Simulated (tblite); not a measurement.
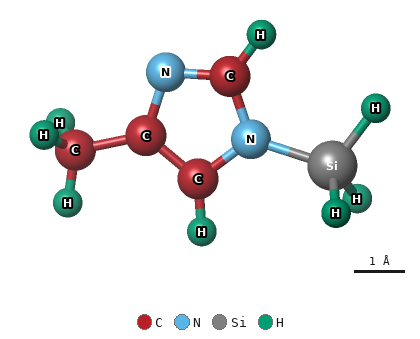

*The starting structure (ball-and-stick view, seen at a tilt).*

Bond lengths as drawn: C–C 1.38 to 1.49 Å, C–H 1.08 to 1.10 Å, C–N 1.32 to 1.38 Å, H–Si 1.48 to 1.49 Å and N–Si 1.75 Å.

## Geometry relaxation, with input and output: C4H8N2Si

System: C4H8N2Si, SMILES Cc1cn([SiH3])cn1.
Method: GFN2-xTB geometry optimisation, gas phase (tblite 0.8.0).

It belongs to a series of runs on one base structure; here: terminal Se group replaced by H.

### Input file
```
{"job": {"kind": "relax", "xc": "GFN2-xTB", "basis": "xTB"}, "charge": 0, "multiplicity": 1}
C      2.702000    -0.245700     0.332900
C      1.261700     0.105300     0.139900
C      0.154300    -0.673400     0.391000
N     -0.904200     0.142200     0.040800
Si    -2.599700    -0.281100     0.140200
C     -0.418400     1.330900    -0.373600
N      0.902400     1.345700    -0.325500
H      3.233300    -0.165700    -0.614500
H      2.816000    -1.265100     0.716300
H      3.156400     0.443600     1.049800
H      0.030500    -1.683500     0.753600
H     -2.977200    -0.647300     1.527000
H     -3.442600     0.872700    -0.289700
H     -2.886900    -1.440200    -0.753700
H     -1.031800     2.169600    -0.698800
```

The first line tells a small driver script what to run in tblite; the rest is the geometry in Å.

Machine: 1 CPU thread, shared host.

Launch command:
```bash
OMP_NUM_THREADS=1 python <driver script> task.json out
```

### Log
```
step      E/eV     max force
  0    -551.07155    1.567
  1    -551.15370    0.743
  2    -551.18893    0.520
  3    -551.20576    0.185
  4    -551.20819    0.152
  5    -551.21045    0.126
  6    -551.21170    0.123
  7    -551.21363    0.127
  8    -551.21539    0.118
  9    -551.21656    0.090
 10    -551.21731    0.092
 11    -551.21792    0.097
 12    -551.21834    0.059
 13    -551.21855    0.025
 14    -551.21865    0.023
 15    -551.21874    0.031
 16    -551.21881    0.024
 17    -551.21885    0.014
 18    -551.21888    0.012
 19    -551.21890    0.017
 20    -551.21894    0.022
 21    -551.21899    0.017
 22    -551.21903    0.018
 23    -551.21907    0.013
 24    -551.21910    0.014
 25    -551.21913    0.013
 26    -551.21915    0.013
 27    -551.21918    0.013
 28    -551.21920    0.012
 29    -551.21922    0.011
 30    -551.21923    0.009
```

### Trajectory as extended XYZ (Å, eV, eV/Å), 7 of the 31 frames kept, from step=0 to step=30
```
15
Properties=species:S:1:pos:R:3:forces:R:3 step=0 energy=-551.07155
C     2.7020   -0.2457    0.3329   -0.0320  -0.0910   0.1580
C     1.2617    0.1053    0.1399    0.2860  -0.2940   0.1930
C     0.1543   -0.6734    0.3910    0.4380   1.1030  -0.4710
N    -0.9042    0.1422    0.0408   -1.4310  -0.5910   0.2400
Si   -2.5997   -0.2811    0.1402   -0.9050  -0.2330  -0.0890
C    -0.4184    1.3309   -0.3736    1.5440   0.2580  -0.0210
N     0.9024    1.3457   -0.3255   -1.0510  -0.4020   0.0730
H     3.2333   -0.1657   -0.6145    0.0070   0.0580   0.0630
H     2.8160   -1.2651    0.7163   -0.1360   0.2120  -0.1070
H     3.1564    0.4436    1.0498   -0.0310  -0.0530  -0.1720
H     0.0305   -1.6835    0.7536   -0.0080   0.4460  -0.1620
H    -2.9772   -0.6473    1.5270    0.2700   0.1080  -0.2800
H    -3.4426    0.8727   -0.2897    0.5090  -0.3130   0.1240
H    -2.8869   -1.4402   -0.7537    0.2450   0.3570   0.2510
H    -1.0318    2.1696   -0.6988    0.2950  -0.5650   0.2010
15
Properties=species:S:1:pos:R:3:forces:R:3 step=5 energy=-551.21045
C     2.7010   -0.2478    0.3360    0.0000  -0.0150   0.0140
C     1.2663    0.0988    0.1463   -0.0410  -0.0050  -0.0030
C     0.1452   -0.6421    0.3745    0.0520   0.0210   0.0000
N    -0.9458    0.1356    0.0469    0.0080   0.0300  -0.0030
Si   -2.6412   -0.2959    0.1400   -0.0380  -0.0350  -0.0080
C    -0.4018    1.3172   -0.3665    0.0550   0.0060   0.0080
N     0.8919    1.3324   -0.3223   -0.0920  -0.0030   0.0030
H     3.2344   -0.1608   -0.6102   -0.0240   0.0100   0.0280
H     2.8062   -1.2623    0.7134   -0.0400   0.0120  -0.0090
H     3.1585    0.4449    1.0421   -0.0140  -0.0150  -0.0340
H     0.0319   -1.6408    0.7381   -0.0530  -0.0660   0.0210
H    -2.9593   -0.6439    1.5218    0.0670  -0.0160   0.0650
H    -3.4111    0.8676   -0.2876    0.1120   0.0540  -0.0210
H    -2.8719   -1.4319   -0.7490    0.0550  -0.0390  -0.0290
H    -1.0087    2.1370   -0.6877   -0.0450   0.0610  -0.0320
15
Properties=species:S:1:pos:R:3:forces:R:3 step=10 energy=-551.21731
C     2.6932   -0.2489    0.3365   -0.0180   0.0100  -0.0100
C     1.2594    0.0997    0.1464   -0.0280   0.0060   0.0070
C     0.1395   -0.6419    0.3755   -0.0290   0.0090   0.0010
N    -0.9514    0.1375    0.0487    0.0080   0.0030  -0.0100
Si   -2.6451   -0.3066    0.1421    0.0890   0.0210   0.0080
C    -0.4090    1.3203   -0.3655   -0.0100  -0.0050  -0.0050
N     0.8839    1.3335   -0.3214   -0.0130   0.0030   0.0020
H     3.2285   -0.1583   -0.6064   -0.0150  -0.0250  -0.0420
H     2.7917   -1.2637    0.7123   -0.0080  -0.0030   0.0030
H     3.1559    0.4439    1.0367   -0.0210  -0.0010   0.0430
H     0.0167   -1.6429    0.7378   -0.0070   0.0250  -0.0080
H    -2.9335   -0.6485    1.5371    0.0180  -0.0070  -0.0540
H    -3.3691    0.8846   -0.2945    0.0300  -0.0270   0.0070
H    -2.8517   -1.4441   -0.7569    0.0090   0.0220   0.0410
H    -1.0134    2.1433   -0.6928   -0.0050  -0.0300   0.0150
15
Properties=species:S:1:pos:R:3:forces:R:3 step=15 energy=-551.21874
C     2.6894   -0.2485    0.3359    0.0010  -0.0060   0.0030
C     1.2565    0.1014    0.1473    0.0170   0.0090  -0.0020
C     0.1375   -0.6403    0.3760    0.0090  -0.0020  -0.0010
N    -0.9501    0.1392    0.0472    0.0020   0.0000  -0.0020
Si   -2.6367   -0.3064    0.1424   -0.0280  -0.0040   0.0000
C    -0.4103    1.3213   -0.3665    0.0020   0.0130  -0.0040
N     0.8820    1.3352   -0.3209    0.0280   0.0120  -0.0030
H     3.2223   -0.1618   -0.6097   -0.0110  -0.0020   0.0050
H     2.7863   -1.2635    0.7119   -0.0100  -0.0070   0.0000
H     3.1504    0.4420    1.0404   -0.0040  -0.0040  -0.0020
H     0.0116   -1.6405    0.7372    0.0020   0.0030   0.0020
H    -2.9248   -0.6520    1.5338    0.0050  -0.0100  -0.0030
H    -3.3554    0.8851   -0.2953   -0.0050   0.0000  -0.0010
H    -2.8455   -1.4445   -0.7519    0.0030  -0.0070   0.0090
H    -1.0175    2.1414   -0.6921   -0.0120   0.0060  -0.0020
15
Properties=species:S:1:pos:R:3:forces:R:3 step=20 energy=-551.21894
C     2.6889   -0.2499    0.3367   -0.0050   0.0010  -0.0010
C     1.2573    0.1035    0.1473   -0.0090   0.0000   0.0000
C     0.1381   -0.6385    0.3751   -0.0020   0.0090  -0.0020
N    -0.9496    0.1409    0.0458    0.0000   0.0050  -0.0010
Si   -2.6373   -0.3063    0.1422    0.0190   0.0030  -0.0040
C    -0.4091    1.3236   -0.3674    0.0010  -0.0040   0.0010
N     0.8838    1.3377   -0.3213   -0.0210  -0.0040   0.0030
H     3.2198   -0.1635   -0.6098    0.0060  -0.0060   0.0070
H     2.7825   -1.2658    0.7122   -0.0050   0.0070  -0.0020
H     3.1499    0.4404    1.0412    0.0070  -0.0110  -0.0020
H     0.0123   -1.6385    0.7374    0.0030   0.0070  -0.0020
H    -2.9220   -0.6558    1.5329    0.0010  -0.0040   0.0070
H    -3.3555    0.8852   -0.2958   -0.0080  -0.0020   0.0000
H    -2.8439   -1.4471   -0.7487    0.0000  -0.0060  -0.0010
H    -1.0197    2.1421   -0.6922    0.0110   0.0040  -0.0010
15
Properties=species:S:1:pos:R:3:forces:R:3 step=25 energy=-551.21913
C     2.6869   -0.2512    0.3371    0.0050   0.0000  -0.0010
C     1.2567    0.1071    0.1471    0.0050   0.0050  -0.0010
C     0.1376   -0.6348    0.3739    0.0010  -0.0010   0.0030
N    -0.9501    0.1440    0.0441    0.0000   0.0000   0.0020
Si   -2.6359   -0.3070    0.1417   -0.0080  -0.0080   0.0050
C    -0.4097    1.3267   -0.3685    0.0000   0.0050   0.0000
N     0.8829    1.3411   -0.3213    0.0110   0.0070  -0.0030
H     3.2204   -0.1677   -0.6079    0.0010  -0.0030  -0.0080
H     2.7753   -1.2674    0.7120   -0.0050  -0.0050   0.0010
H     3.1530    0.4349    1.0420   -0.0030   0.0040   0.0070
H     0.0146   -1.6344    0.7372   -0.0100  -0.0030  -0.0010
H    -2.9177   -0.6608    1.5325    0.0020   0.0070   0.0010
H    -3.3588    0.8825   -0.2957   -0.0010  -0.0110   0.0030
H    -2.8415   -1.4517   -0.7450    0.0030   0.0030  -0.0070
H    -1.0181    2.1466   -0.6937    0.0000   0.0010  -0.0010
15
Properties=species:S:1:pos:R:3:forces:R:3 step=30 energy=-551.21923
C     2.6868   -0.2519    0.3371   -0.0050  -0.0030   0.0020
C     1.2572    0.1098    0.1469   -0.0020  -0.0050   0.0000
C     0.1378   -0.6320    0.3739   -0.0020   0.0000  -0.0020
N    -0.9500    0.1466    0.0436    0.0010   0.0030   0.0010
Si   -2.6351   -0.3094    0.1424    0.0060   0.0020  -0.0010
C    -0.4093    1.3293   -0.3690    0.0020   0.0010   0.0000
N     0.8836    1.3438   -0.3216    0.0000  -0.0050   0.0010
H     3.2210   -0.1711   -0.6082   -0.0030   0.0030   0.0080
H     2.7697   -1.2688    0.7119    0.0030   0.0010  -0.0010
H     3.1538    0.4321    1.0438   -0.0010  -0.0020  -0.0080
H     0.0127   -1.6319    0.7361    0.0000   0.0030  -0.0010
H    -2.9148   -0.6615    1.5339    0.0020   0.0020   0.0020
H    -3.3618    0.8773   -0.2946   -0.0040  -0.0030   0.0000
H    -2.8390   -1.4537   -0.7455    0.0050   0.0020  -0.0010
H    -1.0170    2.1494   -0.6950   -0.0030   0.0000   0.0000
```

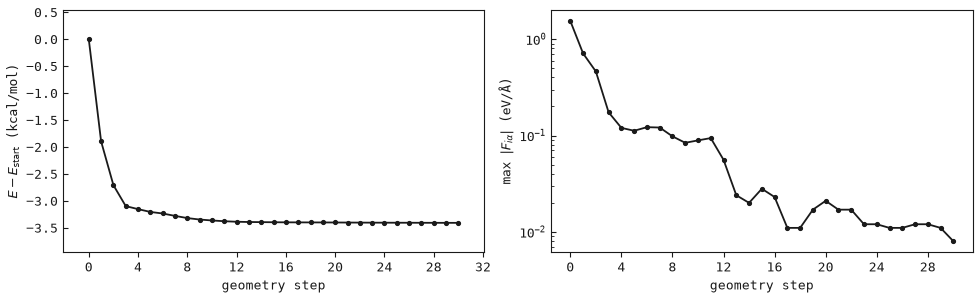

*Progress of the relaxation, step by step (steps are counted from 0).*

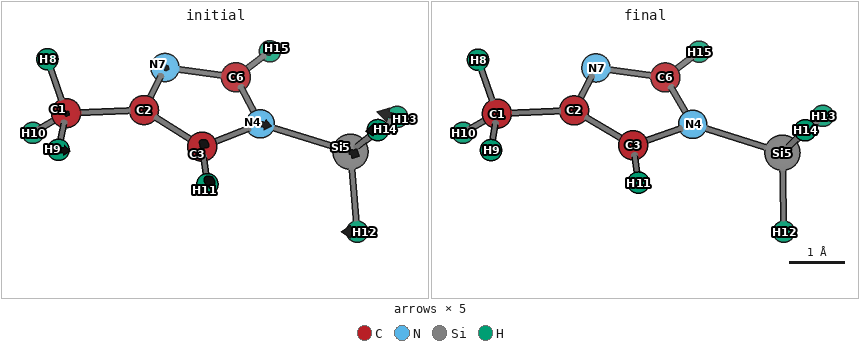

*Before (left) and after (right) the relaxation, at one scale (ball-and-stick view, seen at a tilt). The black arrows give the displacements, magnified 5 times.*

Over 30 geometry steps the energy falls by 3.41 kcal/mol. The largest force component goes from 1.5 to 0.008 eV/Å. H13 moves most after the best rigid fit: 0.081 Å. By element the largest moves are H 0.081 Å, C 0.048 Å, N 0.046 Å, Si 0.045 Å. Distances before and after: Si5–H13 1.492 → 1.459 Å, C6–N7 1.322 → 1.294 Å, Si5–H12 1.483 → 1.462 Å, C6–H15 1.089 → 1.072 Å. Among the angles that change: N4–Si5–H13 110.1° → 104.5°, C3–N4–C6 108.8° → 104.4°, H12–Si5–H13 108.5° → 112.7°. (Atoms are counted from 1 in the order of the input.)

### Key numbers

```json
{"quantity": "outcome", "value": "converged"}
{"quantity": "total energy", "value": "−551.2192 eV"}
{"quantity": "peak memory", "value": "0.18 GiB"}
```

Timing: the GFN2-xTB geometry optimisation behind this (15 atoms in its input) took 0.3 s (wall time) on one thread of Arm Neoverse N1. The machine was shared with other jobs, which can slow a run.
